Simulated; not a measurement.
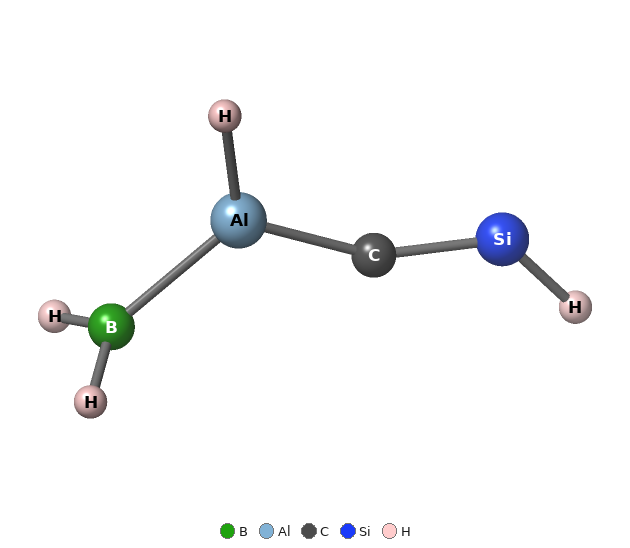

The computed structure is the end point of a PBE0-D4/def2-TZVP optimisation. No frequency run is at hand to confirm it as a minimum. Method: RKS B3LYP-D4/def2-TZVPP.

**Estimate the dispersion correction.**

−25.7 kJ/mol.

The B3LYP-D4/def2-TZVPP run behind this (8 atoms in its input) took 2.6 s (wall time) on 2 threads of Arm Neoverse V2. The host was shared with other jobs. The program was a development build.
